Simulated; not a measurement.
# MgF2 (P4_2/mnm): the host for defect calculations

Aim: the runs on the perfect crystal MgF2 (P4_2/mnm) that a defect calculation needs first.

Program: an electronic-structure code. Level of theory: plane-wave PAW DFT, PBEsol; relaxation of the defect-free supercell from random displacements, a test of the host's stability. Results are calculated unless marked as measured.

**1. Set-up**

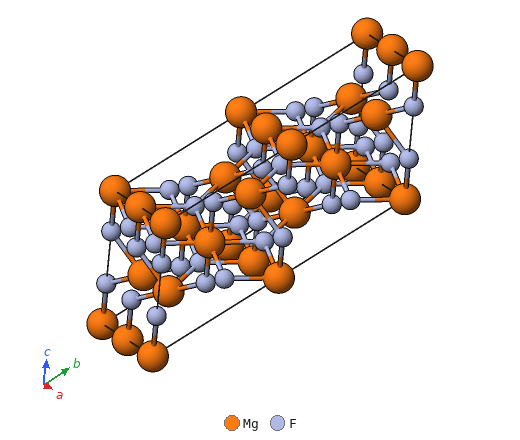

Start, viewed slightly off an axis; magnesium orange, fluorine light blue. Some periodic images of atoms are drawn too.

The cell holds 48 atoms: 16 Mg and 32 F. Cell: a = 11.116 Å, b = 11.116 Å, c = 6.560 Å, α = 53.8°, β = 53.8°, γ = 72.3°.

**2. Defect free supercell relaxed from displaced atoms**

The input displaces the atoms at random before the relaxation, so that it can leave a symmetric saddle if there is one.

File pristine.rattled/input.yaml:

```yaml
crystal:
  lattice:
    - [0.0, 9.277031, 6.1247016]
    - [9.277031, 0.0, 6.1247016]
    - [4.6385155, 4.6385155, 0.0]
  atoms:
    - { symbol: Mg, position: [0.0, 0.0, 0.0] }
    - { symbol: Mg, position: [0.25, 0.25, 0.5] }
    - { symbol: Mg, position: [0.125, 0.125, 0.25] }
    - { symbol: Mg, position: [0.375, 0.375, 0.75] }
    - { symbol: F, position: [0.0, 0.0, 0.3033804] }
    - { symbol: F, position: [0.25, 0.25, 0.8033804] }
    - { symbol: F, position: [0.0, 0.0, 0.6966196] }
    - { symbol: F, position: [0.25, 0.25, 0.1966196] }
    - { symbol: F, position: [0.0266902, 0.2233098, 0.75] }
    - { symbol: F, position: [0.2766902, 0.4733098, 0.25] }
    - { symbol: F, position: [0.2233098, 0.0266902, 0.75] }
    - { symbol: F, position: [0.4733098, 0.2766902, 0.25] }
    - { symbol: Mg, position: [0.0, 0.5, 0.0] }
    - { symbol: Mg, position: [0.25, 0.75, 0.5] }
    - { symbol: Mg, position: [0.125, 0.625, 0.25] }
    - { symbol: Mg, position: [0.375, 0.875, 0.75] }
    - { symbol: F, position: [0.0, 0.5, 0.3033804] }
    - { symbol: F, position: [0.25, 0.75, 0.8033804] }
    - { symbol: F, position: [0.0, 0.5, 0.6966196] }
    - { symbol: F, position: [0.25, 0.75, 0.1966196] }
    - { symbol: F, position: [0.0266902, 0.7233098, 0.75] }
    - { symbol: F, position: [0.2766902, 0.9733098, 0.25] }
    - { symbol: F, position: [0.2233098, 0.5266902, 0.75] }
    - { symbol: F, position: [0.4733098, 0.7766902, 0.25] }
    - { symbol: Mg, position: [0.5, 0.0, 0.0] }
    - { symbol: Mg, position: [0.75, 0.25, 0.5] }
    - { symbol: Mg, position: [0.625, 0.125, 0.25] }
    - { symbol: Mg, position: [0.875, 0.375, 0.75] }
    - { symbol: F, position: [0.5, 0.0, 0.3033804] }
    - { symbol: F, position: [0.75, 0.25, 0.8033804] }
    - { symbol: F, position: [0.5, 0.0, 0.6966196] }
    - { symbol: F, position: [0.75, 0.25, 0.1966196] }
    - { symbol: F, position: [0.5266902, 0.2233098, 0.75] }
    - { symbol: F, position: [0.7766902, 0.4733098, 0.25] }
    - { symbol: F, position: [0.7233098, 0.0266902, 0.75] }
    - { symbol: F, position: [0.9733098, 0.2766902, 0.25] }
    - { symbol: Mg, position: [0.5, 0.5, 0.0] }
    - { symbol: Mg, position: [0.75, 0.75, 0.5] }
    - { symbol: Mg, position: [0.625, 0.625, 0.25] }
    - { symbol: Mg, position: [0.875, 0.875, 0.75] }
    - { symbol: F, position: [0.5, 0.5, 0.3033804] }
    - { symbol: F, position: [0.75, 0.75, 0.8033804] }
    - { symbol: F, position: [0.5, 0.5, 0.6966196] }
    - { symbol: F, position: [0.75, 0.75, 0.1966196] }
    - { symbol: F, position: [0.5266902, 0.7233098, 0.75] }
    - { symbol: F, position: [0.7766902, 0.9733098, 0.25] }
    - { symbol: F, position: [0.7233098, 0.5266902, 0.75] }
    - { symbol: F, position: [0.9733098, 0.7766902, 0.25] }
basis:
  ecutwfc: 420
  xc_grid: 2
hamiltonian:
  xc: pbesol
kpoints:
  mp_grid: { grid: [1, 1, 1] }
scf:
  occupations: { method: fermi_dirac, width: 0.01 }
  max_iter: 80
output:
  forces: true
relax:
  f_tol: 0.01
  max_steps: 120
  random_displacement: { amplitude: 0.08, seed: 57 }
checkpoint:
  write: "../pristine.rattled.run"
  compress: false
  write_wavefunctions: false
  write_every: 100000
```

Command:

```
dft run input.yaml --threads 4 --pin off --max-ram 7536MiB --backend cpu --events-out ev --progress --plain --runs-dir out
```

Numbers of over 12 decimals in the logs are rounded to 6 here.

What it wrote:

```text
[... repeated set-up lines and file paths are left out, and long positions are rounded to six places ...]
Engine: dft, aarch64-unknown-linux-gnu
Pseudopotentials: kind: paw
Pseudopotential: Mg, paw, valence charge 10, recommended cutoff 420 eV (normal), Mg.paw
Pseudopotential: F, paw, valence charge 7, recommended cutoff 420 eV (normal), F.paw
Functional definition: PBEsol
  exchange = pbesol_x
  correlation = pbesol_c
Crystal: 48 atoms, lattice volume = 527.112 Å³
Basis set: ecut = 420 eV, 10285 PW (Γ), exchange–correlation on 150×150×90 points (8 copies of the dense FFT grid, shifted against one another)
Bands: 240, of which v1, the nominal top of the filled ones, is band 192 counted from 1 (191 counted from 0)
Symmetry: 1 space group operations
k-points: 1
Non-local potential: Mg, projectors of the file, l = 0: 3, l = 1: 2, l = 2: 1
Non-local potential: F, projectors of the file, l = 0: 2, l = 1: 2, l = 2: 1
PAW form: soft (Blöchl's): semilocal exchange-correlation on the pseudo side does not see the compensation charge
PAW frozen core: Mg, regenerated for the run's functional, and the local potential with it (the file was generated under x = pbe(κ = 0.804, μ = 0.219515), c = pbe(β = 0.066725))
PAW frozen core: F, regenerated for the run's functional, and the local potential with it (the file was generated under x = pbe(κ = 0.804, μ = 0.219515), c = pbe(β = 0.066725))
PAW one-centre angular grid: Mg, 110 points (default); XC on 64 Gauss nodes
PAW one-centre angular grid: F, 110 points (default); XC on 64 Gauss nodes
Initial density: superposition of atomic densities (neutral atoms: chi_scale 0, normalization atom), corrected by the library's trained network
Initial wavefunctions: pseudopotential atomic-orbital guess
Functional: x = pbesol(κ = 0.804, μ = 0.123457), c = pbesol(β = 0.046)
SCF iter   1: F=—  HF=-56285.789207 eV  |F-HF|=—  |Δ(HF+E_count)|=         —  Δρ=1.39e-2  dr2=5.99e-1  ethr=1.77e-3  ⟨swp⟩=6.0  Hψ=1024  notcnv=0  defer=5
preconditioner: auto → Resta (q_TF=auto, 2.588 Å⁻¹)  ε∞=2.8  [insulator: Δε(μ)=6.479 eV  Ē_g=19.182 eV  σ=0.010 eV  W_gap=1.00  n_scr=156 (ndim 8)  ℏωp=25.9 eV  f_vac=0.095  D(μ)=0.00/eV (n_scr^D=0)  ε∞_Penn≈2.8]
SCF iter   2: F=—  HF=-56285.599781 eV  |F-HF|=—  |Δ(HF+E_count)|=   1.89e-1  Δρ=1.81e-3  dr2=5.59e-3  ethr=1.56e-4  ⟨swp⟩=2.0  Hψ=384  notcnv=0  defer=43
SCF iter   3: F=—  HF=-56285.599405 eV  |F-HF|=—  |Δ(HF+E_count)|=   3.76e-4  Δρ=7.44e-4  dr2=1.85e-3  ethr=1.46e-6  ⟨swp⟩=2.0  Hψ=378  notcnv=0  defer=43
SCF iter   4: F=—  HF=-56285.600126 eV  |F-HF|=—  |Δ(HF+E_count)|=   7.21e-4  Δρ=2.77e-4  dr2=2.47e-4  ethr=4.82e-7  ⟨swp⟩=3.0  Hψ=377  notcnv=0  defer=43
SCF iter   5: F=—  HF=-56285.600181 eV  |F-HF|=—  |Δ(HF+E_count)|=   5.49e-5  Δρ=7.72e-5  dr2=2.12e-5  ethr=6.43e-8  ⟨swp⟩=2.0  Hψ=354  notcnv=0  defer=43
SCF iter   6: F=-56285.600183 eV  HF=-56285.600182 eV  |F-HF|=7.42e-7  |Δ(HF+E_count)|=   6.90e-7  Δρ=1.73e-5  dr2=1.65e-6  ethr=6.51e-10  ⟨swp⟩=4.0  Hψ=756  notcnv=0
SCF 1 converged in 6 iterations: F = -56285.600183 eV  dr2 = 1.65e-6
  greatest PAW one-centre occupation: 1.000 electrons in one spin orbital (limit 2), on the Mg atom at site 14 (counted from 0), in its partial waves of l = 0
relax step   1: F+E_penalty+E_count = -56285.60018251 eV  Δ(F+E_penalty+E_count) = +0.000e0 eV  max|allowed force component| = 1.141e0 eV/Å  Δτ_max = 0.0000 Å  (6 SCF iters, dr2 threshold 2.50e-6 eV, accepted)
[... the SCF cycles and remarks between the steps are left out from here to the last step ...]
relax step   2: F+E_penalty+E_count = -56286.21870945 eV  Δ(F+E_penalty+E_count) = -6.185e-1 eV  max|allowed force component| = 9.683e-1 eV/Å  Δτ_max = 0.0675 Å  (5 SCF iters, dr2 threshold 8.13e-5 eV, accepted)
relax step   3: F+E_penalty+E_count = -56286.76308531 eV  Δ(F+E_penalty+E_count) = -5.444e-1 eV  max|allowed force component| = 2.217e-2 eV/Å  Δτ_max = 0.0734 Å  (6 SCF iters, dr2 threshold 5.86e-5 eV, accepted)
relax step   4: F+E_penalty+E_count = -56286.76308763 eV  Δ(F+E_penalty+E_count) = -2.321e-6 eV  max|allowed force component| = 2.218e-2 eV/Å  Δτ_max = 0.0000 Å  (4 SCF iters, accepted)
relax step   5: F+E_penalty+E_count = -56286.74291878 eV  Δ(F+E_penalty+E_count) = +2.017e-2 eV  max|allowed force component| = 1.475e-1 eV/Å  Δτ_max = 0.0219 Å  (6 SCF iters, rejected (line search))
SCF iter   1: F=—  HF=-56286.765631 eV  |F-HF|=—  |Δ(HF+E_count)|=         —  Δρ=2.01e-3  dr2=8.37e-3  ethr=2.64e-5  ⟨swp⟩=3.0  Hψ=415  notcnv=0  defer=43
SCF iter   2: F=—  HF=-56286.764156 eV  |F-HF|=—  |Δ(HF+E_count)|=   1.47e-3  Δρ=1.06e-3  dr2=2.45e-3  ethr=2.18e-6  ⟨swp⟩=2.0  Hψ=279  notcnv=0  defer=43
SCF iter   3: F=—  HF=-56286.763716 eV  |F-HF|=—  |Δ(HF+E_count)|=   4.41e-4  Δρ=1.77e-4  dr2=9.30e-5  ethr=6.37e-7  ⟨swp⟩=2.0  Hψ=378  notcnv=0  defer=43
SCF iter   4: F=—  HF=-56286.763866 eV  |F-HF|=—  |Δ(HF+E_count)|=   1.50e-4  Δρ=5.56e-5  dr2=8.58e-6  ethr=2.42e-8  ⟨swp⟩=2.0  Hψ=325  notcnv=0  defer=43
SCF iter   5: F=—  HF=-56286.763867 eV  |F-HF|=—  |Δ(HF+E_count)|=   8.20e-7  Δρ=1.19e-5  dr2=5.01e-7  ethr=2.23e-9  ⟨swp⟩=2.0  Hψ=324  notcnv=0  defer=43
SCF iter   6: F=-56286.763867 eV  HF=-56286.763867 eV  |F-HF|=1.43e-9  |Δ(HF+E_count)|=   6.93e-8  Δρ=2.97e-6  dr2=3.51e-8  ethr=2.60e-11  ⟨swp⟩=4.0  Hψ=749  notcnv=0
SCF 6 converged in 6 iterations: F = -56286.763867 eV  dr2 = 3.51e-8
relax step   6: F+E_penalty+E_count = -56286.76386678 eV  Δ(F+E_penalty+E_count) = -7.791e-4 eV  max|allowed force component| = 7.787e-3 eV/Å  Δτ_max = 0.0050 Å  (6 SCF iters, accepted)
SCF converged after 6 iterations
Free energy (F): -56286.763867 eV
Harris-Foulkes:  -56286.763867 eV  (|F-HF|=1.43e-9)
Internal energy: -56286.763867 eV  (E = F + TS)
E sigma→0 (E₀):  -56286.763867 eV
Fermi energy:    5.711933 eV
--- Per-component energies (eV) ---
  E_band       = -6575.275306
  E_kinetic    = 7873.302527
  E_local      = -42559.871763  (includes V_loc(G=0)·N_el)
  E_nonlocal   = 3893.674781
  E_hartree    = 15312.152139
  E_xc         = -2997.286764
  E_vxc        = -3869.934726  (∫ρ·V_xc dr)
  E_paw        = -10702.698195  (= ΣΔE_a)
  E_vpaw       = -2536.807755  (= ΣTr[D̂ρ^β])
  E_aug_tail   = 0.066015  (compensation charges beyond the density's cutoff)
  E_ewald      = -27108.402568
  E_core_change = 2.299961  (= ΣΔE_core)
  E_smearing   = -0.000000  (= −TS)
  E_closure    = -0.000000  (closes the sum)
  Σ components = -56286.763867   (vs F -56286.763867, Δ=0.00e0)
--- Forces (eV/Å), atoms counted from 1 ---
  atom   1  Mg     0.00603091    -0.00256573     0.00266807
  atom   2  Mg     0.00235894     0.00120586    -0.00002792
  atom   3  Mg     0.00151186     0.00406269     0.00174152
  atom   4  Mg    -0.00762006    -0.00138345    -0.00357722
  atom   5  F      0.00099830     0.00082608     0.00015127
  atom   6  F      0.00201735     0.00363257    -0.00084700
  atom   7  F     -0.00153124    -0.00330021    -0.00112161
  atom   8  F     -0.00353904    -0.00383008     0.00226628
  atom   9  F     -0.00080411     0.00027981     0.00072316
  atom  10  F      0.00169442    -0.00145560    -0.00201204
  atom  11  F     -0.00204400    -0.00109841    -0.00279637
  atom  12  F     -0.00176539     0.00130236    -0.00005039
  atom  13  Mg     0.00375043     0.00281179     0.00270656
  atom  14  Mg     0.00054953     0.00686858    -0.00007285
  atom  15  Mg     0.00419467     0.00096702     0.00243439
  atom  16  Mg     0.00253148     0.00573280     0.00273781
  atom  17  F      0.00065569     0.00287510    -0.00054670
  atom  18  F      0.00036309     0.00333300    -0.00182091
  atom  19  F     -0.00459770    -0.00361291     0.00036532
  atom  20  F     -0.00428274    -0.00778930    -0.00037503
  atom  21  F      0.00259587    -0.00108048     0.00124860
  atom  22  F      0.00038654    -0.00036943    -0.00050004
  atom  23  F     -0.00158961    -0.00035529    -0.00015970
  atom  24  F     -0.00129993    -0.00115482    -0.00004261
  atom  25  Mg     0.00379701    -0.00041649     0.00054993
  atom  26  Mg    -0.00332461     0.00574921     0.00201409
  atom  27  Mg     0.00428872    -0.00185007    -0.00099561
  atom  28  Mg     0.00318788    -0.00417661     0.00014941
  atom  29  F      0.00048929     0.00136307    -0.00074789
  atom  30  F      0.00273350     0.00262851     0.00034924
  atom  31  F     -0.00348177    -0.00404478    -0.00119192
  atom  32  F     -0.00443505    -0.00163227     0.00051966
  atom  33  F      0.00322968    -0.00199224     0.00015878
  atom  34  F      0.00207342    -0.00200801    -0.00392480
  atom  35  F      0.00069766    -0.00238194    -0.00251221
  atom  36  F     -0.00114838    -0.00052986     0.00000172
  atom  37  Mg    -0.00554808    -0.00445255     0.00069848
  atom  38  Mg     0.00342405    -0.00009848    -0.00018511
  atom  39  Mg    -0.00445390     0.00079569    -0.00105584
  atom  40  Mg    -0.00375094     0.00358363     0.00254174
  atom  41  F      0.00456493     0.00277957     0.00241357
  atom  42  F      0.00132102     0.00172629     0.00157338
  atom  43  F      0.00374935    -0.00012847    -0.00025188
  atom  44  F     -0.00126117    -0.00161570    -0.00230012
  atom  45  F      0.00052619    -0.00068018     0.00150541
  atom  46  F     -0.00053660    -0.00013431     0.00058875
  atom  47  F     -0.00176263    -0.00027248    -0.00053855
  atom  48  F     -0.00505232     0.00177603    -0.00258099
  max |Σ_I F_I| component: 1.28e-4 eV/Å
--- Relaxed structure (6 steps of the walk, 5 accepted, 0 SCFs on fresh bases) ---
  F+E_penalty+E_count = -56286.76386678 eV   max|allowed force component| = 7.787e-3 eV/Å
  atoms:
    - { symbol: Mg, position: [0.000791, 0.000871, -0.000928] }
    - { symbol: Mg, position: [0.250680, 0.251025, 0.499153] }
    - { symbol: Mg, position: [0.125583, 0.126073, 0.248967] }
    - { symbol: Mg, position: [0.375592, 0.376108, 0.749483] }
    - { symbol: F, position: [0.000588, 0.001040, 0.302498] }
    - { symbol: F, position: [0.250534, 0.251327, 0.802356] }
    - { symbol: F, position: [0.000865, 0.000870, 0.695692] }
    - { symbol: F, position: [0.250571, 0.250900, 0.196086] }
    - { symbol: F, position: [0.027495, 0.224074, 0.749195] }
    - { symbol: F, position: [0.277610, 0.474194, 0.248733] }
    - { symbol: F, position: [0.223933, 0.027903, 0.749362] }
    - { symbol: F, position: [0.473819, 0.277799, 0.249348] }
    - { symbol: Mg, position: [0.000656, 0.500980, -0.000935] }
    - { symbol: Mg, position: [0.250497, 0.751173, 0.498978] }
    - { symbol: Mg, position: [0.125700, 0.625946, 0.249005] }
    - { symbol: Mg, position: [0.375674, 0.875984, 0.748995] }
    - { symbol: F, position: [0.000562, 0.501072, 0.302490] }
    - { symbol: F, position: [0.250427, 0.751291, 0.802352] }
    - { symbol: F, position: [0.000833, 0.500877, 0.695725] }
    - { symbol: F, position: [0.250822, 0.750840, 0.195767] }
    - { symbol: F, position: [0.027391, 0.724143, 0.748951] }
    - { symbol: F, position: [0.277526, 0.974284, 0.248678] }
    - { symbol: F, position: [0.223808, 0.527971, 0.749433] }
    - { symbol: F, position: [0.473717, 0.777845, 0.249587] }
    - { symbol: Mg, position: [0.500709, 0.000970, -0.000957] }
    - { symbol: Mg, position: [0.750467, 0.251190, 0.499123] }
    - { symbol: Mg, position: [0.625743, 0.125947, 0.249054] }
    - { symbol: Mg, position: [0.875733, 0.375920, 0.749180] }
    - { symbol: F, position: [0.500635, 0.001070, 0.302416] }
    - { symbol: F, position: [0.750594, 0.251106, 0.802433] }
    - { symbol: F, position: [0.500849, 0.000845, 0.695741] }
    - { symbol: F, position: [0.750607, 0.251025, 0.195841] }
    - { symbol: F, position: [0.527401, 0.224130, 0.749186] }
    - { symbol: F, position: [0.777557, 0.474312, 0.248797] }
    - { symbol: F, position: [0.723876, 0.027979, 0.749141] }
    - { symbol: F, position: [0.973693, 0.277850, 0.249377] }
    - { symbol: Mg, position: [0.500748, 0.500935, -0.000574] }
    - { symbol: Mg, position: [0.750684, 0.750981, 0.499179] }
    - { symbol: Mg, position: [0.625600, 0.626095, 0.249292] }
    - { symbol: Mg, position: [0.875569, 0.876084, 0.749122] }
    - { symbol: F, position: [0.500569, 0.501008, 0.302764] }
    - { symbol: F, position: [0.750410, 0.751149, 0.802657] }
    - { symbol: F, position: [0.500905, 0.500848, 0.695844] }
    - { symbol: F, position: [0.750753, 0.751051, 0.195713] }
    - { symbol: F, position: [0.527488, 0.724083, 0.749062] }
    - { symbol: F, position: [0.777587, 0.974153, 0.248938] }
    - { symbol: F, position: [0.723901, 0.527855, 0.749372] }
    - { symbol: F, position: [0.973834, 0.777830, 0.249458] }
```

It took 92 s on 4 threads of Arm Neoverse N1, shared host; peak memory 0.68 GiB; 1.7 min of CPU time.

Step by step:

| step | energy less that of the first step (eV) | largest force component (eV/Å) |
| --- | --- | --- |
| 1 | 0.0000 | 1.1406 |
| 2 | -0.6185 | 0.9683 |
| 3 | -1.1629 | 0.0222 |
| 4 | -1.1629 | 0.0222 |
| 5 | -1.1427 | 0.1475 |
| 6 | -1.1637 | 0.0078 |

Relaxation step 5 was tried and not accepted.

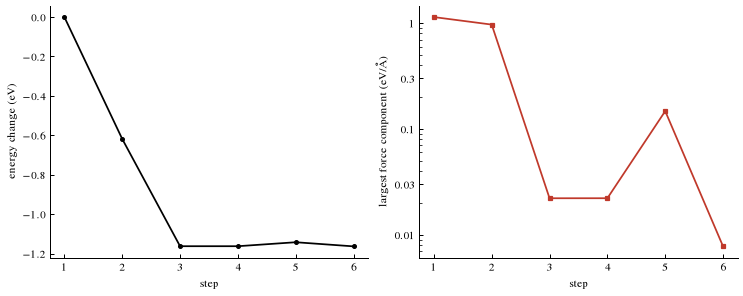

Energy and largest force along the relaxation.

The relaxation ends 24 meV an atom lower than the displaced start, with a largest force component of 0.0078 eV/Å.

**3. What came out**

| Quantity | Value |
| --- | --- |
| symmetric supercell less the displaced and relaxed one | 0.000 eV |

**Reading.** The energy fell by 1.164 eV from the randomly displaced start; the atoms end within 0.005 Å of the sites as typed, once the mean shift is taken out. The displaced cell ends within 0.01 eV of the symmetric one, so no lower structure shows in this supercell. All at zero temperature.

[Logs are printed without paths, hosts, clocks, repeated set-up lines and the standing remarks that a program may print on its own settings, such as how far it seeks lower states.]

[Hosts, paths, dates, database ids (printed as entryN), source tags and the programs' standing remarks are cut or masked in the printed files.]

[Runs of the host that timed out are not shown.]

[For some hosts the program warned that the k-mesh of the response run may be too coarse for force constants and the static dielectric constant; such warnings are not always shown.]
